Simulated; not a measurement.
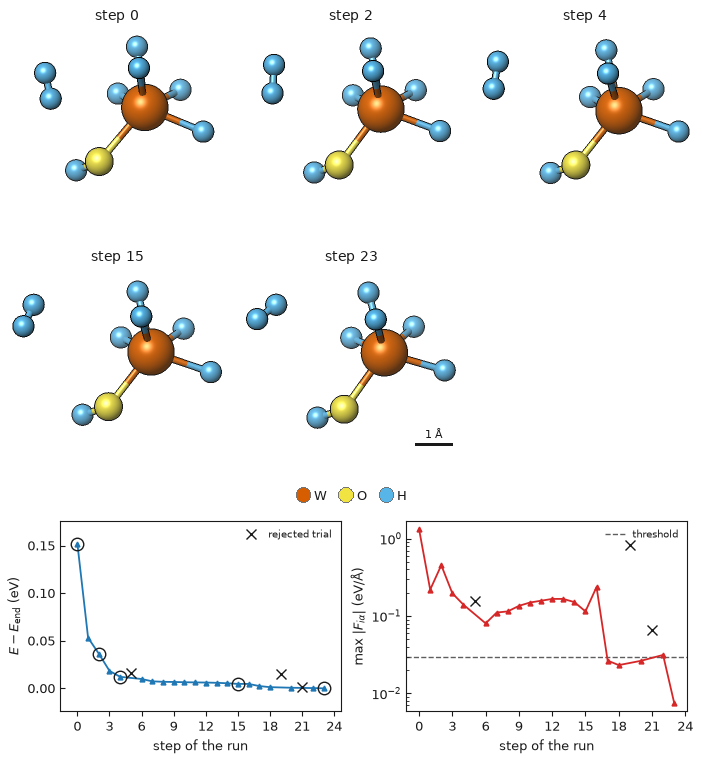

Frames of a relaxation of WH8O, marked on the history of the run. A ball-and-stick model, seen from a free direction.

The run was meant to prepare an end point of a later path (reaction) calculation, from a guessed geometry; whether the relaxed structure still is that end point isn't judged here.

These are results of an electronic-structure code, RKS PBE-D4/def2-TZVP, not measurements. Settings: no spin polarisation; force threshold 0.03 eV/Å; at most 50 steps.

### Describe the path.

An H atom moves most after the best rigid fit: 0.95 Å. Largest moves by element: H 0.95 Å, O 0.35 Å, W 0.19 Å. Some distances before and after: H–W 2.617 → 3.643 Å, H–W 2.916 → 3.227 Å, O–W 1.916 → 1.876 Å, H–H 0.715 → 0.753 Å. Bond angles that change, for instance: O–W–H 114.4° → 110.7°, H–W–H 109.4° → 112.7°, W–O–H 126.7° → 128.8°. The energy falls by 0.152 eV in 20 accepted moves (23 points after the start). Largest force component: 1.3 eV/Å at the start, 0.0076 eV/Å at the end. The line search rejected the trial steps at points 5, 19, 21 of the run, counted from 0. The forces were under the threshold at step 17 (counted from 0), but the run went on from there. The run took 26 s on 4 threads of Arm Neoverse V1, with other jobs on the host, peak memory 0.19 GiB. From step 0 to 2: an H atom moves most (0.39 Å), energy −0.115 eV. From step 2 to 4: an H atom moves most (0.39 Å), energy −0.024 eV. From step 4 to 15: an H atom moves most (0.23 Å), energy −0.007 eV. From step 15 to 23: an H atom moves most (0.26 Å), energy −0.005 eV.

```csv
step,"E − E(0), eV","largest force component, eV/Å",note
0,0.0000,1.3172,
1,-0.0987,0.2195,
2,-0.1154,0.4541,
3,-0.1335,0.1967,
4,-0.1397,0.1401,
5,-0.1356,0.1581,rejected
6,-0.1420,0.0805,
7,-0.1444,0.1110,
8,-0.1449,0.1149,
9,-0.1451,0.1354,
10,-0.1454,0.1496,
11,-0.1456,0.1578,
12,-0.1457,0.1665,
13,-0.1460,0.1666,
14,-0.1465,0.1515,
15,-0.1471,0.1149,
16,-0.1472,0.2371,
17,-0.1494,0.0266,
18,-0.1506,0.0232,
19,-0.1363,0.8287,rejected
20,-0.1512,0.0264,
21,-0.1509,0.0655,rejected
22,-0.1515,0.0314,
23,-0.1518,0.0076,
```

Limits of the set-up: the start holds two separate molecules, 2.2 Å apart at their closest, whose relative position is a soft coordinate.
